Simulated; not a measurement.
# CH5BSSn: vertical spin-state energies from a Python script

The task is vertical spin-state energies, for CH5BSSn. SMILES: B[C](=S)[SnH3].

Program: the Python package of the program. Level of theory: PBE/def2-SVP. These are calculated values, not measurements.

## (1) Starting point

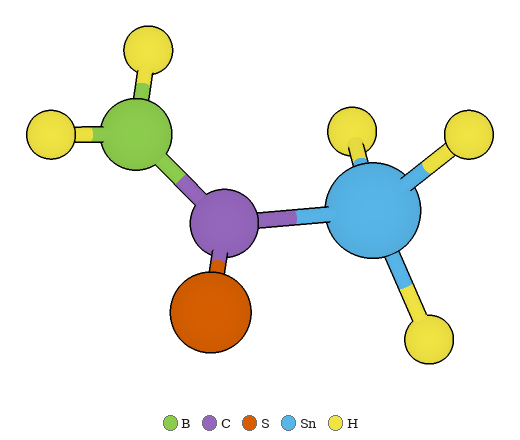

The structure that the script starts from, seen from a chosen angle (boron green, carbon purple, sulfur orange, tin blue, hydrogen yellow).

No structure file is read: the coordinates are typed or built in the script.

## (2) Script

spin_ch5bssn.py reads:

```python
"""Vertical spin-state energies of CH5BSSn."""

import logging
import sys

import dft as az

logging.basicConfig(stream=sys.stdout, format="%(name)s: %(message)s")
logger = logging.getLogger("dft_job")
logger.setLevel(logging.INFO)

BASIS_SET = "def2-SVP"
XC = "pbe"


def main() -> None:
    geometry_ang = [
        ("B", [0.1957, 1.4332, -0.941]),
        ("C", [0.6699, 0.0719, -0.5086]),
        ("S", [1.753, -0.5251, -1.1978]),
        ("Sn", [-0.3428, -1.0381, 0.9164]),
        ("H", [0.7031, 2.0889, -1.8132]),
        ("H", [-0.8125, 1.9523, -0.4399]),
        ("H", [0.7007, -2.1186, 1.7758]),
        ("H", [-1.6056, -1.972, 0.0927]),
        ("H", [-1.1732, 0.0612, 2.0986]),
    ]
    ch5bssn = az.Crystal.molecule()
    for symbol, xyz in geometry_ang:
        ch5bssn = ch5bssn.atom(symbol, xyz)

    setup = (
        ch5bssn.calculation()
        .basis(gaussian=BASIS_SET)
        .functional(XC)
    )
    found = {}
    for unpaired in [0, 2, 4]:
        summary = setup.spin("collinear", total=unpaired).run().report
        s = unpaired / 2
        found[unpaired] = summary["free_energy_ev"]
        logger.info(f"2S+1 = {unpaired + 1}: E = {found[unpaired]:.5f} eV, <S^2> = {abs(summary['mean_field']['state']['spin_squared']):.3f} (pure state {s * (s + 1):.2f})")
    lowest = min(found, key=found.get)
    for unpaired, e in found.items():
        logger.info(f"multiplicity {unpaired + 1}: {96.485332 * (e - found[lowest]):.1f} kJ/mol above the lowest")


if __name__ == "__main__":
    main()
```

## (3) The input behind the calls

The engine receives this input (first run):

```yaml
crystal:
  periodic: [false, false, false]
  atoms:
    - { symbol: B, position_ang: [0.1957, 1.4332, -0.941] }
    - { symbol: C, position_ang: [0.6699, 0.0719, -0.5086] }
    - { symbol: S, position_ang: [1.753, -0.5251, -1.1978] }
    - { symbol: Sn, position_ang: [-0.3428, -1.0381, 0.9164] }
    - { symbol: H, position_ang: [0.7031, 2.0889, -1.8132] }
    - { symbol: H, position_ang: [-0.8125, 1.9523, -0.4399] }
    - { symbol: H, position_ang: [0.7007, -2.1186, 1.7758] }
    - { symbol: H, position_ang: [-1.6056, -1.972, 0.0927] }
    - { symbol: H, position_ang: [-1.1732, 0.0612, 2.0986] }
basis:
  gaussian:
    orbitals: def2-SVP
hamiltonian:
  xc: pbe
magnetization:
  spin_polarized: true
  initial_magnetization: 0.0
```

## (4) Running it

Run with:

```console
$ python spin_ch5bssn.py
```

Output:

```text
dft_job: 2S+1 = 1: E = -18444.59707 eV, <S^2> = 0.371 (pure state 0.00)
dft_job: 2S+1 = 3: E = -18444.36290 eV, <S^2> = 2.003 (pure state 2.00)
dft_job: 2S+1 = 5: E = -18438.75288 eV, <S^2> = 6.004 (pure state 6.00)
dft_job: multiplicity 1: 0.0 kJ/mol above the lowest
dft_job: multiplicity 3: 22.6 kJ/mol above the lowest
dft_job: multiplicity 5: 563.9 kJ/mol above the lowest
```

Run time: 29 s. Hardware: 1 thread of Arm Neoverse V2, shared host; peak memory 0.29 GiB.

## (5) Inputs of later runs

The engine's inputs for the other runs:

Run 2, against run 1:

```diff
@@ -20 +20 @@
-  initial_magnetization: 0.0
+  initial_magnetization: 2.0
```

Run 3, against run 1:

```diff
@@ -20 +20 @@
-  initial_magnetization: 0.0
+  initial_magnetization: 4.0
```

## (6) The engine's runs

One row for each of the 3 runs:

| run | 2S+1 | energy from run 1 (eV) | <S²> | SCF cycles | CPU time (s) |
| --- | --- | --- | --- | --- | --- |
| 1 | 1 | 0.0000 | 0.37 | 51 | 11 |
| 2 | 3 | 0.2342 | 2.00 | 19 | 4.1 |
| 3 | 5 | 5.8442 | 6.00 | 95 | 14 |

## (7) Results

```
        quantity             value
   runs compared                 3
          lowest  run 1 (2S+1 = 1)
next above it by          0.234 eV
```

In order: multiplicity 1 (+0.00 eV), multiplicity 3 (+0.23 eV) and multiplicity 5 (+5.84 eV), all at the one geometry. Reading the output:
- These settings explore the input space; basis and method may be short of convergence.
- The geometry is a force-field or estimated start, not a minimum of this method, and the basis set is short of its limit. All parts are taken at fixed geometry, without zero-point energy.
- def2 sets replace the cores of elements past krypton by effective core potentials.
- The expectation value of S² is noticeably off S(S+1) in at least one run, so that state is spin-contaminated.
